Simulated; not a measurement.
## Geometry relaxation of AlPNH4OF (charge −1)

- system: AlPNH4OF, charge −1, multiplicity 2
- method: wB97X-V/def2-SVP, UKS

The geometry comes from this level: PBE0-D4/def2-TZVP. Figures and captions count atoms from 1; the log counts them from 0 in places.

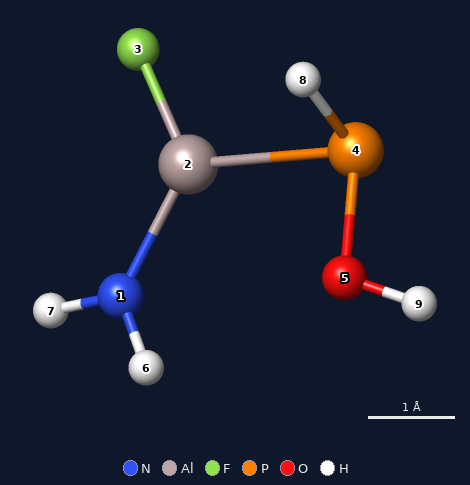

*The structure as given in the input (ball-and-stick view, seen at a tilt; atoms are numbered from 1 in the order of the input). Sticks mark near contacts.*

Bond lengths as drawn: Al–F 1.65 Å, Al–N 1.75 Å, Al–P 2.33 Å, H–N 1.01 Å, H–O 0.96 Å, H–P 1.43 Å and O–P 1.68 Å.

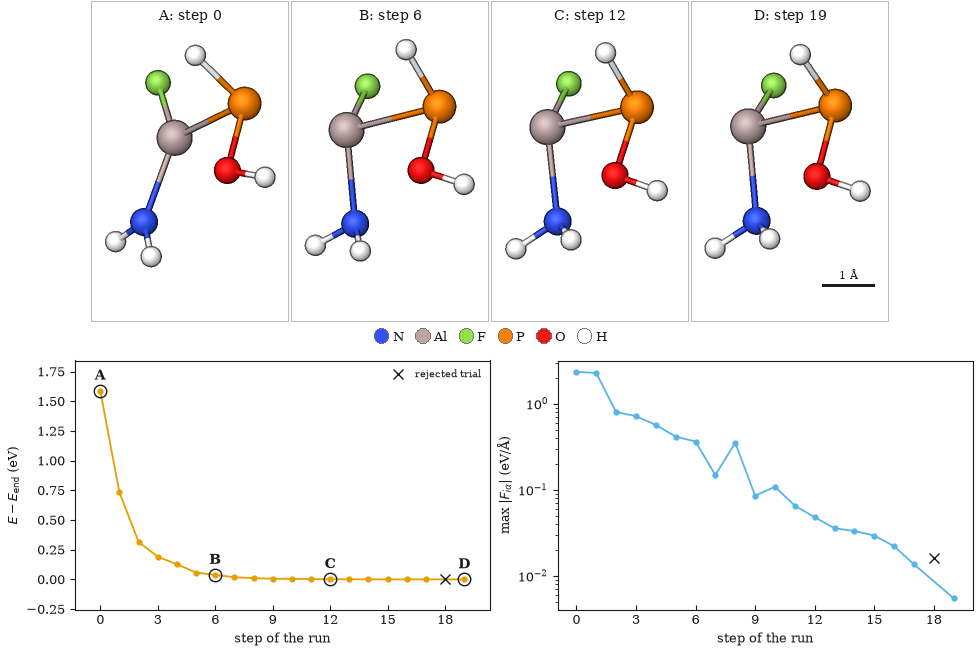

*Frames of the relaxation (ball-and-stick view, seen at a tilt) above the curves, on which the letters mark them (the first geometry is step 0 here and step 1 in the log).*

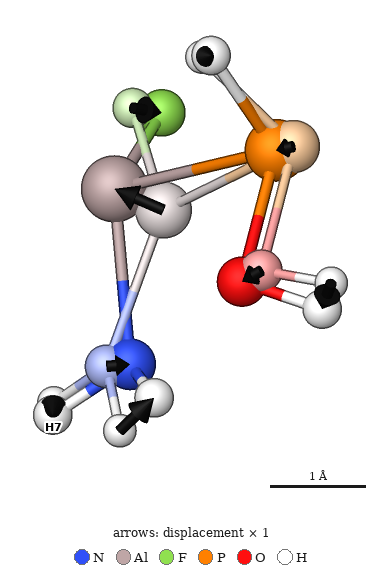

*Start (faint) and end (solid) with the displacements as black arrows, at true length (ball-and-stick view, seen at a tilt). The two geometries are laid on each other by the best rigid fit.*

Al2 moves most after the best rigid fit: 0.56 Å. Largest moves by element: Al 0.56 Å, H 0.53 Å, F 0.41 Å, O 0.25 Å, N 0.25 Å, P 0.20 Å. Among the contacts that change: Al2–P4 2.334 → 2.461 Å, N1–Al2 1.755 → 1.856 Å, Al2–F3 1.652 → 1.722 Å, P4–O5 1.677 → 1.732 Å. Among the angles that change: N1–Al2–P4 121.0° → 97.9°, Al2–N1–H6 122.5° → 108.7°, F3–Al2–P4 119.0° → 108.1°. After 19 geometry steps the energy has fallen by 1.589 eV. The largest force component goes from 2.3 to 0.0055 eV/Å. The line search rejected the trial step at point 18 (counted from 0) and went back. (Atoms are counted from 1 in the order of the input.)

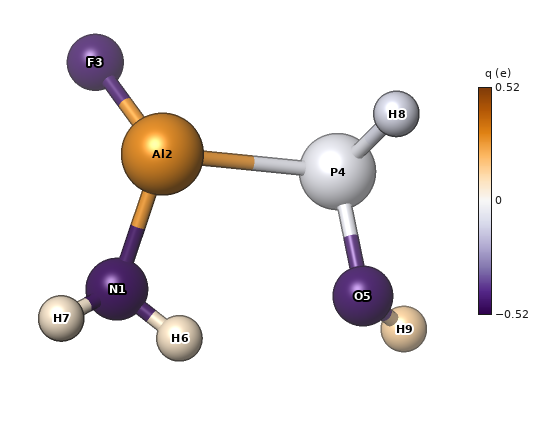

*Mulliken charges, as the colour of each atom (ball-and-stick view, seen on its broad side; atoms are numbered from 1 in the order of the input).*

By element: N −0.49, Al +0.29, F −0.47, P −0.06, O −0.47 and H −0.10 to +0.15 e.

The input and output of the run follow.

### Input file
```yaml
crystal:
  periodic: [false, false, false]
  atoms:
    - {symbol: "N", position_ang: [1.489200, 1.004600, -0.185800]}
    - {symbol: Al, position_ang: [0.882400, -0.572900, 0.285200]}
    - {symbol: F, position_ang: [1.905300, -1.677400, 0.966000]}
    - {symbol: P, position_ang: [-1.322700, -1.196100, -0.158400]}
    - {symbol: O, position_ang: [-1.889900, 0.351100, -0.471500]}
    - {symbol: H, position_ang: [0.893900, 1.722700, -0.565900]}
    - {symbol: H, position_ang: [2.431700, 1.338900, -0.072400]}
    - {symbol: H, position_ang: [-1.643200, -1.310200, 1.230300]}
    - {symbol: H, position_ang: [-2.658100, 0.293000, -1.044600]}
basis:
  gaussian:
    orbitals: def2-SVP
relax: {}
magnetization:
  spin_polarized: true
  initial_magnetization: 1
total_charge: -1
hamiltonian:
  xc: {name: wB97X-V}
```

Launched with:
```bash
dft run run.yaml --threads 1 --pin off --max-ram 3480MiB --events-out events.jsonl --progress --plain --runs-dir runs
```

### What the program printed
```
The last accepted step is kept in runs//last_step.txt (removed where the run ends without a failure and the disk answers)
Functional definition: wB97X-V
  name "wB97X-V"
  parameter omega = 0.3/bohr
  parameter cx = 0.167
  parameter cx1 = 0.603
  parameter cx2 = 1.194
  parameter css0 = 0.556
  parameter css1 = -0.257
  parameter cos0 = 1.219
  parameter cos1 = -1.850
  parameter b = 6.0
  parameter c = 0.01
  exchange = spin_sum(e_x_unif_sr(omega)*poly(b97_u_x, 1 - cx, cx1, cx2)) + cx*exact_x_sr(omega) + exact_x_lr(omega)
  correlation = spin_sum(e_c_pw_same_spin*poly(b97_u_same, css0, css1))
      + integral(e_c_pw_opposite_spin*poly(b97_u_opposite, cos0, cos1)) + vv10(b, c)
998 factors; integrals over basis functions are off by at most 3.9e-4 eV
303 factors; integrals over basis functions are off by at most 5.5e-7 eV
mean field evaluation 1: about -22187.7356 eV, gradient 2.9e1 eV
mean field evaluation 2: about -22188.2177 eV, gradient 2.9e1 eV
mean field evaluation 4: about -22191.5252 eV, gradient 9.0e-1 eV
mean field evaluation 8: about -22191.5649 eV, gradient 1.9e-1 eV
mean field evaluation 16: about -22191.5813 eV, gradient 3.4e-2 eV
mean field evaluation 32: about -22191.5818 eV, gradient 4.8e-4 eV
mean field -22191.58182625 eV, -815.5255901203 hartree, gradient 9.8e-6 eV, S^2 0.758253; 4 other end points of the search recorded, 0 dependent functions left out
the calculation of the forces begins
reference -22191.58182684 eV, -815.5255901418 hartree; 29, 28 occupied and 69, 70 virtual orbitals, 998 factors
relax step   1: F+E_penalty+E_count = -22191.58182625 eV  Δ(F+E_penalty+E_count) = +0.000e0 eV  max|allowed force component| = 2.340e0 eV/Å  Δτ_max = 0.0000 Å  (113 SCF iters, accepted)
these checks for a lower state are left out or cut short: starts, cluster_reference, orbital_swaps, neighbouring_geometries, increment
998 factors; integrals over basis functions are off by at most 4.1e-4 eV
303 factors; integrals over basis functions are off by at most 5.5e-7 eV
mean field evaluation 64: about -22192.4387 eV, gradient 2.4e-5 eV
mean field -22192.43874427 eV, -815.5570812766 hartree, gradient 2.4e-5 eV, S^2 0.754903; 0 other end points of the search recorded, 0 dependent functions left out
[... from here on the field's lines of each further geometry are left out, up to the last ...]
relax step   2: F+E_penalty+E_count = -22192.43874427 eV  Δ(F+E_penalty+E_count) = -8.569e-1 eV  max|allowed force component| = 2.268e0 eV/Å  Δτ_max = 0.1949 Å  (51 SCF iters, accepted)
relax step   3: F+E_penalty+E_count = -22192.85503410 eV  Δ(F+E_penalty+E_count) = -4.163e-1 eV  max|allowed force component| = 7.989e-1 eV/Å  Δτ_max = 0.1942 Å  (38 SCF iters, accepted)
relax step   4: F+E_penalty+E_count = -22192.97948739 eV  Δ(F+E_penalty+E_count) = -1.245e-1 eV  max|allowed force component| = 7.149e-1 eV/Å  Δτ_max = 0.1243 Å  (39 SCF iters, accepted)
relax step   5: F+E_penalty+E_count = -22193.04300793 eV  Δ(F+E_penalty+E_count) = -6.352e-2 eV  max|allowed force component| = 5.651e-1 eV/Å  Δτ_max = 0.0871 Å  (40 SCF iters, accepted)
relax step   6: F+E_penalty+E_count = -22193.11289083 eV  Δ(F+E_penalty+E_count) = -6.988e-2 eV  max|allowed force component| = 4.139e-1 eV/Å  Δτ_max = 0.2000 Å  (38 SCF iters, accepted)
relax step   7: F+E_penalty+E_count = -22193.13342614 eV  Δ(F+E_penalty+E_count) = -2.054e-2 eV  max|allowed force component| = 3.625e-1 eV/Å  Δτ_max = 0.1757 Å  (37 SCF iters, accepted)
relax step   8: F+E_penalty+E_count = -22193.15226999 eV  Δ(F+E_penalty+E_count) = -1.884e-2 eV  max|allowed force component| = 1.478e-1 eV/Å  Δτ_max = 0.1152 Å  (38 SCF iters, accepted)
relax step   9: F+E_penalty+E_count = -22193.16038328 eV  Δ(F+E_penalty+E_count) = -8.113e-3 eV  max|allowed force component| = 3.512e-1 eV/Å  Δτ_max = 0.1093 Å  (38 SCF iters, accepted)
relax step  10: F+E_penalty+E_count = -22193.16462015 eV  Δ(F+E_penalty+E_count) = -4.237e-3 eV  max|allowed force component| = 8.520e-2 eV/Å  Δτ_max = 0.0350 Å  (35 SCF iters, accepted)
relax step  11: F+E_penalty+E_count = -22193.16633114 eV  Δ(F+E_penalty+E_count) = -1.711e-3 eV  max|allowed force component| = 1.081e-1 eV/Å  Δτ_max = 0.0753 Å  (37 SCF iters, accepted)
relax step  12: F+E_penalty+E_count = -22193.16859128 eV  Δ(F+E_penalty+E_count) = -2.260e-3 eV  max|allowed force component| = 6.529e-2 eV/Å  Δτ_max = 0.0581 Å  (35 SCF iters, accepted)
relax step  13: F+E_penalty+E_count = -22193.16918003 eV  Δ(F+E_penalty+E_count) = -5.888e-4 eV  max|allowed force component| = 4.792e-2 eV/Å  Δτ_max = 0.0186 Å  (36 SCF iters, accepted)
relax step  14: F+E_penalty+E_count = -22193.16971604 eV  Δ(F+E_penalty+E_count) = -5.360e-4 eV  max|allowed force component| = 3.566e-2 eV/Å  Δτ_max = 0.0171 Å  (36 SCF iters, accepted)
relax step  15: F+E_penalty+E_count = -22193.17021000 eV  Δ(F+E_penalty+E_count) = -4.940e-4 eV  max|allowed force component| = 3.306e-2 eV/Å  Δτ_max = 0.0376 Å  (36 SCF iters, accepted)
relax step  16: F+E_penalty+E_count = -22193.17039109 eV  Δ(F+E_penalty+E_count) = -1.811e-4 eV  max|allowed force component| = 2.936e-2 eV/Å  Δτ_max = 0.0246 Å  (36 SCF iters, accepted)
relax step  17: F+E_penalty+E_count = -22193.17052658 eV  Δ(F+E_penalty+E_count) = -1.355e-4 eV  max|allowed force component| = 2.205e-2 eV/Å  Δτ_max = 0.0175 Å  (36 SCF iters, accepted)
relax step  18: F+E_penalty+E_count = -22193.17060296 eV  Δ(F+E_penalty+E_count) = -7.638e-5 eV  max|allowed force component| = 1.359e-2 eV/Å  Δτ_max = 0.0148 Å  (34 SCF iters, accepted)
relax step  19: F+E_penalty+E_count = -22193.17059444 eV  Δ(F+E_penalty+E_count) = +8.525e-6 eV  max|allowed force component| = 1.630e-2 eV/Å  Δτ_max = 0.0060 Å  (33 SCF iters, rejected (line search))
the calculation of the forces begins
reference -22193.17062945 eV, -815.5839775611 hartree; 29, 28 occupied and 69, 70 virtual orbitals, 998 factors
relax step  20: F+E_penalty+E_count = -22193.17062997 eV  Δ(F+E_penalty+E_count) = -2.701e-5 eV  max|allowed force component| = 5.480e-3 eV/Å  Δτ_max = 0.0029 Å  (32 SCF iters, accepted)
998 factors; integrals over basis functions are off by at most 4.4e-4 eV
303 factors; integrals over basis functions are off by at most 5.4e-7 eV
mean field evaluation 192: about -22193.1706 eV, gradient 2.1e-4 eV
mean field -22193.17062997 eV, -815.5839775802 hartree, gradient 1.7e-5 eV, S^2 0.752060; 1 other end points of the search recorded, 0 dependent functions left out
the calculation of the forces begins
reference -22193.17062945 eV, -815.5839775611 hartree; 29, 28 occupied and 69, 70 virtual orbitals, 998 factors
Total energy: -22193.17062945 eV, -815.5839775611 hartree
Atom 0 at     1.424482     0.862704    -0.364733 Å, force     0.001234     0.003085     0.005480 eV/Å
Atom 1 at     1.031310    -0.496409     0.837223 Å, force    -0.003441     0.002417    -0.002631 eV/Å
Atom 2 at     2.066234    -1.863035     0.679513 Å, force     0.003503    -0.003316     0.000464 eV/Å
Atom 3 at    -1.181340    -1.104210    -0.051082 Å, force    -0.000847     0.001390    -0.002953 eV/Å
Atom 4 at    -1.718203     0.503856    -0.408058 Å, force     0.000568     0.001360     0.001879 eV/Å
Atom 5 at     0.551441     1.323620    -0.635053 Å, force     0.000308    -0.000280    -0.001125 eV/Å
Atom 6 at     2.061500     1.597150    -0.057339 Å, force    -0.000560    -0.001917    -0.002598 eV/Å
Atom 7 at    -1.890064    -1.297839     1.184477 Å, force    -0.000933     0.000369     0.001099 eV/Å
Atom 8 at    -2.256759     0.427864    -1.202049 Å, force     0.000168    -0.003106     0.000385 eV/Å
Dipole moment:    -0.578955     0.295290    -0.360539 e Å
```

### Trajectory as extended XYZ (Å, eV, eV/Å), 11 of the 20 frames kept, from step=1 to step=20
```
9
Properties=species:S:1:pos:R:3:forces:R:3 step=1 energy=-22191.58183
N     1.4892    1.0046   -0.1858    0.9819   0.1794  -0.8693
Al    0.8824   -0.5729    0.2852   -1.9711   1.4520   1.4991
F     1.9053   -1.6774    0.9660    1.1371  -1.2447   0.0524
P    -1.3227   -1.1961   -0.1584   -0.5885  -2.3405  -0.8409
O    -1.8899    0.3511   -0.4715    0.2921   1.8764   0.2645
H     0.8939    1.7227   -0.5659   -0.4373   0.2449  -0.0830
H     2.4317    1.3389   -0.0724    0.7120   0.3333  -0.0047
H    -1.6432   -1.3102    1.2303    0.1169  -0.0952   0.1969
H    -2.6581    0.2930   -1.0446   -0.2432  -0.4056  -0.2151
9
Properties=species:S:1:pos:R:3:forces:R:3 step=3 energy=-22192.85503
N     1.5368    0.9721   -0.3058   -0.1874   0.0054  -0.5220
Al    0.7857   -0.4316    0.6310    0.6116  -0.1816   0.7989
F     1.9376   -1.7279    0.8605   -0.3388   0.3648  -0.3157
P    -1.3685   -1.2619   -0.2204    0.5158   0.0210   0.2865
O    -1.8730    0.3618   -0.4791   -0.5687   0.1643  -0.4207
H     0.8889    1.7329   -0.5448    0.3341  -0.2108   0.1554
H     2.4667    1.3507   -0.1115   -0.2992  -0.0600   0.0132
H    -1.6295   -1.3377    1.2002   -0.3123  -0.2207  -0.2326
H    -2.6559    0.2953   -1.0472    0.2448   0.1177   0.2368
9
Properties=species:S:1:pos:R:3:forces:R:3 step=5 energy=-22193.04301
N     1.5678    0.9724   -0.3054   -0.1897   0.0856  -0.2526
Al    0.8720   -0.3654    0.7626    0.4772  -0.4960   0.1507
F     1.9356   -1.7537    0.7163   -0.3122   0.4367   0.0089
P    -1.2726   -1.1742   -0.1348   -0.1246   0.4807   0.2813
O    -2.0180    0.3633   -0.4948   -0.3924  -0.4902  -0.4841
H     0.9432    1.7766   -0.4211    0.2354  -0.0935   0.0247
H     2.5260    1.3081   -0.1950   -0.1909  -0.0014   0.0500
H    -1.7655   -1.3389    1.2232   -0.0679  -0.0815  -0.3432
H    -2.7001    0.1654   -1.1681    0.5651   0.1597   0.5641
9
Properties=species:S:1:pos:R:3:forces:R:3 step=7 energy=-22193.13343
N     1.5361    0.8847   -0.3999   -0.3625  -0.0803   0.0162
Al    0.9326   -0.3859    0.8323    0.0758  -0.0237  -0.2869
F     1.9745   -1.7566    0.7699   -0.0116  -0.0238   0.1110
P    -1.2210   -1.1180   -0.1197    0.1257   0.1162   0.0189
O    -1.9343    0.4403   -0.3636    0.0527   0.0081   0.0910
H     0.7962    1.5505   -0.6489    0.0813  -0.0983   0.0475
H     2.3285    1.4411   -0.0902    0.1412   0.1505   0.0346
H    -1.8222   -1.4678    1.1403   -0.1197   0.0293  -0.0486
H    -2.5018    0.3653   -1.1373    0.0171  -0.0781   0.0163
9
Properties=species:S:1:pos:R:3:forces:R:3 step=9 energy=-22193.16038
N     1.4726    0.8451   -0.4227    0.1086   0.3512   0.0289
Al    0.9715   -0.4203    0.8452    0.0004  -0.0307   0.0079
F     2.0187   -1.7874    0.8541    0.0015   0.0061  -0.0014
P    -1.1726   -1.0922   -0.1310    0.0042  -0.0375   0.0664
O    -1.8118    0.5088   -0.2851   -0.1376  -0.0345  -0.2490
H     0.6557    1.3937   -0.7190    0.1089  -0.1403   0.0839
H     2.1764    1.5318   -0.1228   -0.2126  -0.2084  -0.1009
H    -1.8769   -1.5078    1.0556    0.0230   0.0324  -0.0368
H    -2.3450    0.4819   -1.0914    0.1035   0.0615   0.2011
9
Properties=species:S:1:pos:R:3:forces:R:3 step=11 energy=-22193.16633
N     1.4812    0.8524   -0.4020   -0.0799  -0.1081   0.0225
Al    1.0018   -0.4488    0.8407    0.0479   0.0322  -0.0053
F     2.0403   -1.8214    0.7919   -0.0225  -0.0116   0.0012
P    -1.1737   -1.0860   -0.1044   -0.0179  -0.0302  -0.0184
O    -1.7964    0.5132   -0.3361    0.0399  -0.0066  -0.0024
H     0.6267    1.3315   -0.6978   -0.0094   0.0520  -0.0133
H     2.1236    1.5762   -0.0839    0.0211   0.0526   0.0084
H    -1.8751   -1.4300    1.1041    0.0082   0.0260  -0.0130
H    -2.3396    0.4666   -1.1297    0.0127  -0.0064   0.0205
9
Properties=species:S:1:pos:R:3:forces:R:3 step=12 energy=-22193.16859
N     1.4543    0.8527   -0.3964   -0.0330  -0.0209   0.0500
Al    1.0124   -0.4589    0.8479    0.0348  -0.0351  -0.0562
F     2.0370   -1.8417    0.7710    0.0005   0.0265   0.0156
P    -1.1638   -1.0940   -0.0993   -0.0173   0.0002   0.0653
O    -1.7424    0.5184   -0.3568    0.0317  -0.0171   0.0303
H     0.5829    1.3153   -0.6726    0.0294   0.0251  -0.0108
H     2.0903    1.5902   -0.0915   -0.0216  -0.0069  -0.0089
H    -1.8775   -1.3934    1.1155    0.0151   0.0069  -0.0302
H    -2.3046    0.4651   -1.1347   -0.0397   0.0215  -0.0550
9
Properties=species:S:1:pos:R:3:forces:R:3 step=14 energy=-22193.16972
N     1.4442    0.8522   -0.3914   -0.0357  -0.0265   0.0243
Al    1.0122   -0.4713    0.8419    0.0354   0.0021  -0.0180
F     2.0563   -1.8386    0.7593   -0.0140   0.0105  -0.0020
P    -1.1725   -1.0995   -0.0914   -0.0073   0.0141   0.0044
O    -1.7352    0.5159   -0.3695    0.0051  -0.0295   0.0103
H     0.5768    1.3241   -0.6627    0.0075   0.0053  -0.0088
H     2.0864    1.5827   -0.0854    0.0120   0.0117   0.0037
H    -1.8809   -1.3753    1.1300   -0.0038   0.0110  -0.0081
H    -2.2988    0.4636   -1.1479    0.0007   0.0013  -0.0057
9
Properties=species:S:1:pos:R:3:forces:R:3 step=16 energy=-22193.17039
N     1.4311    0.8586   -0.3758   -0.0170   0.0164   0.0135
Al    1.0248   -0.4866    0.8393    0.0199  -0.0257  -0.0133
F     2.0643   -1.8545    0.7086   -0.0186   0.0245   0.0028
P    -1.1779   -1.1046   -0.0654   -0.0165   0.0237   0.0006
O    -1.7251    0.5063   -0.3960   -0.0099  -0.0088  -0.0159
H     0.5600    1.3281   -0.6392    0.0073  -0.0109  -0.0063
H     2.0730    1.5897   -0.0698    0.0054  -0.0056  -0.0014
H    -1.8877   -1.3252    1.1660    0.0033   0.0017  -0.0094
H    -2.2740    0.4420   -1.1848    0.0260  -0.0153   0.0294
9
Properties=species:S:1:pos:R:3:forces:R:3 step=18 energy=-22193.17060
N     1.4246    0.8622   -0.3660    0.0059   0.0136   0.0078
Al    1.0304   -0.4960    0.8368   -0.0015  -0.0001  -0.0016
F     2.0660   -1.8624    0.6818    0.0036  -0.0028   0.0001
P    -1.1814   -1.1055   -0.0525   -0.0080   0.0114   0.0035
O    -1.7180    0.5035   -0.4068   -0.0022   0.0004  -0.0059
H     0.5513    1.3233   -0.6356    0.0007  -0.0018  -0.0016
H     2.0610    1.5971   -0.0576   -0.0059  -0.0105  -0.0054
H    -1.8889   -1.2991    1.1842    0.0013  -0.0021  -0.0060
H    -2.2563    0.4306   -1.2014    0.0061  -0.0082   0.0090
9
Properties=species:S:1:pos:R:3:forces:R:3 step=20 energy=-22193.17063
N     1.4245    0.8627   -0.3647    0.0012   0.0031   0.0055
Al    1.0313   -0.4964    0.8372   -0.0034   0.0024  -0.0026
F     2.0662   -1.8630    0.6795    0.0035  -0.0033   0.0005
P    -1.1813   -1.1042   -0.0511   -0.0008   0.0014  -0.0030
O    -1.7182    0.5039   -0.4081    0.0006   0.0014   0.0019
H     0.5514    1.3236   -0.6351    0.0003  -0.0003  -0.0011
H     2.0615    1.5972   -0.0573   -0.0006  -0.0019  -0.0026
H    -1.8901   -1.2978    1.1845   -0.0009   0.0004   0.0011
H    -2.2568    0.4279   -1.2020    0.0002  -0.0031   0.0004
```

### Key numbers

- outcome: converged
- total energy: −815.583978 hartree
- basis functions: 98
- largest force: 0.006 eV/Å
- ⟨S²⟩: 0.752
- SCF solution under orbital rotations: stable
- hardware: 1 thread of AMD EPYC (Zen 5), 176 GiB of memory available, shared host
- wall time: 3.4 min
- peak memory: 0.48 GiB
